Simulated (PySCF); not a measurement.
# CHClFN (SMILES [H]/N=C(/F)Cl) at 6 levels

Wanted: a comparison of 6 runs (HF/STO-3G, HF/def2-SVP, HF/6-311+G**, TPSSh/6-31G*, PBE0/def2-SVP, B3LYP/6-31G*) of CHClFN. 

The calculation is run with PySCF 2.14.0.

### 1 The molecule

CHClFN has 5 atoms, charge 0, and is taken as a singlet. As SMILES, `[H]/N=C(/F)Cl`. Geometry: relaxed at PBE0-D4/def2-TZVP.

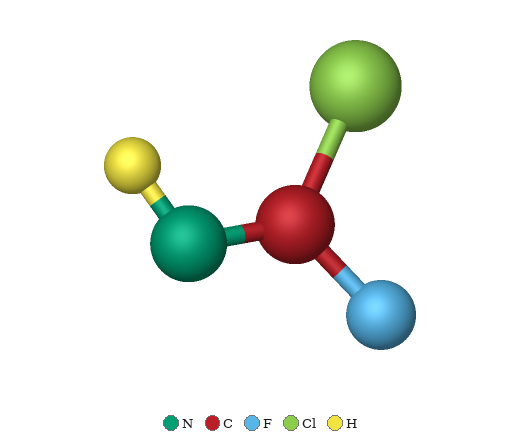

The structure, seen from a chosen angle (nitrogen teal, carbon red, fluorine blue, chlorine green, hydrogen yellow).

### 2 Energy and gradient at HF/STO-3G (run 1)

The input, calc.py:

```python
from pyscf import gto

system = gto.M(
    atom='''
N    0.321100   0.940500   0.274400
C    0.137900  -0.274600   0.128500
F    0.810300  -1.157400   0.832100
Cl  -0.953500  -1.081700  -0.943200
H   -0.266000   1.499600  -0.333300
''',
    verbose=4,
    max_memory=1860,
    basis='sto-3g',
)

mf = system.RHF()
mf.conv_tol = 1e-10
mf.kernel()
if not mf.converged:
    mf = mf.newton().run(mf.mo_coeff, mf.mo_occ)

e_final = mf.e_tot
print(f'total energy: {e_final:.8f} hartree')
grad = mf.nuc_grad_method().kernel()
dip = mf.dip_moment()
pop, q = mf.mulliken_pop()
```

The run is started by

```bash
$ OMP_NUM_THREADS=1 python calc.py
```

What it wrote:

```text
PySCF version 2.14.0

[... 59 lines left out ...]
converged SCF energy = -644.291745420306
total energy: -644.29174542 hartree
[... 11 lines left out ...]
Dipole moment(X, Y, Z, Debye): -0.48042,  0.59921, -0.50164
[... 31 lines left out ...]
charge of    4H =      0.20417
```

Run time: 1.3 s. Hardware: 1 thread of Intel Xeon at 2.70GHz, shared host; peak memory 0.12 GiB.

### 3 Energy and gradient at HF/def2-SVP (run 2)

The input, calc.py:

```python
import pyscf.grad
from pyscf import gto, scf

mol = gto.M(
    atom='''
N      0.606791     1.777287     0.518541
C      0.260593    -0.518919     0.242830
F      1.531245    -2.187169     1.572441
Cl    -1.801854    -2.044117    -1.782390
H     -0.502667     2.833833    -0.629846
''',
    basis='def2-svp',
    spin=0,
    max_memory=1860,
    verbose=4,
    unit='bohr',
)

calc0 = scf.RHF(mol)
calc0.conv_tol = 1e-10
calc0.kernel()
if not calc0.converged:
    calc0 = calc0.newton().run(calc0.mo_coeff, calc0.mo_occ)

e_tot = calc0.e_tot
print('Final energy', e_tot)
grad = calc0.Gradients().kernel()
dip = calc0.dip_moment()
pop, q = calc0.mulliken_pop()
```

The run is started by

```bash
$ OMP_NUM_THREADS=1 python calc.py
```

What it wrote:

```text
PySCF version 2.14.0

[... 63 lines left out ...]
converged SCF energy = -651.513347816002
Final energy -651.5133478160021
[... 11 lines left out ...]
Dipole moment(X, Y, Z, Debye): -1.45948,  0.35090, -1.47796
[... 71 lines left out ...]
charge of    4H =      0.15614
```

It took 3.3 s on 1 thread of Intel Xeon at 2.70GHz, shared host; peak memory 0.13 GiB.

Runs 3 to 5 aren't shown in full; the table further down has their settings and results.

### 4 Energy and forces at B3LYP/6-31G(d) (Cartesian functions) (run 6)

The input, run.py:

```python
# N=C(F)Cl
import pyscf.grad
from pyscf import gto, dft

system = gto.M(
    atom='''
N        0.321100       0.940500       0.274400
C        0.137900      -0.274600       0.128500
F        0.810300      -1.157400       0.832100
Cl      -0.953500      -1.081700      -0.943200
H       -0.266000       1.499600      -0.333300
''',
    spin=0,
    basis='6-31g*',
    max_memory=1860,
    verbose=4,
    cart=True,
)

mf = dft.RKS(system, xc='b3lyp')
mf.grids.level = 5
mf.conv_tol = 1e-10
mf.kernel()
if not mf.converged:
    mf = mf.newton().run(mf.mo_coeff, mf.mo_occ)

energy = mf.e_tot
print('Final energy', energy)
grad = mf.Gradients().kernel()
mf.analyze()
```

The run is started by

```bash
$ OMP_NUM_THREADS=1 python run.py
```

What it wrote:

```text
PySCF version 2.14.0

[... 99 lines left out ...]
MO #1   energy= -101.580871397762  occ= 2
[... 12 lines left out ...]
MO #14  energy= -0.526455657991544 occ= 2
[... 12 lines left out ...]
MO #27  energy= 0.411986547548763  occ= 0
[... 12 lines left out ...]
MO #40  energy= 0.926882500426251  occ= 0
[... 12 lines left out ...]
MO #53  energy= 1.83465881109718   occ= 0
[... 12 lines left out ...]
MO #66  energy= 4.52679648804294   occ= 0
[... 74 lines left out ...]
Dipole moment(X, Y, Z, Debye): -1.08222,  0.29978, -1.09716
```

Run time: 19 s. Hardware: 1 thread of Intel Xeon at 2.70GHz, shared host; peak memory 0.65 GiB.

### 5 Overview of the runs

| run | level | integration grid | Cartesian functions | energy (Eh) | dipole moment (D) | HOMO energy (eV) | LUMO energy (eV) | wall time |
| --- | --- | --- | --- | --- | --- | --- | --- | --- |
| 1 | HF/STO-3G | – | no | -644.291745 | 0.92 | -10.44 | 7.20 | 1.3 s |
| 2 | HF/def2-SVP | – | no | -651.513348 | 2.11 | -12.31 | 4.26 | 3.3 s |
| 3 | HF/6-311+G** | – | no | -651.876746 | 2.13 | -12.44 | 1.68 | 9 s |
| 4 | TPSSh/6-31G* (spherical functions) | 5 | no | -653.466782 | 1.52 | -8.00 | -0.61 | 21 s |
| 5 | PBE0/def2-SVP | 5 | no | -652.839371 | 1.77 | -8.84 | -0.12 | 16 s |
| 6 | B3LYP/6-31G* (Cartesian functions) | 5 | yes | -653.470039 | 1.57 | -8.52 | -0.29 | 19 s |

### 6 Outcome

| quantity | value |
| --- | --- |
| run 6: total energy | -653.47004 Eh |
| run 6: dipole moment | 1.57 D |
| run 6: HOMO energy | -8.52 eV |
| run 6: LUMO energy | -0.29 eV |
| run 6: HOMO–LUMO gap | 8.23 eV |
| run 6: largest force on an atom | 0.832 eV/Å |

What this shows: The dipole moment (its size) runs from 0.92 D (HF/STO-3G) to 2.13 D (HF/6-311+G**). The HOMO–LUMO gap runs from 7.39 eV (TPSSh/6-31G*) to 17.64 eV (HF/STO-3G). The two ends differ in method and basis. Totals of different functionals can't be ranked against each other. In run 1 the basis is minimal, so the values are rough. All runs together took 69 s, the longest 21 s.
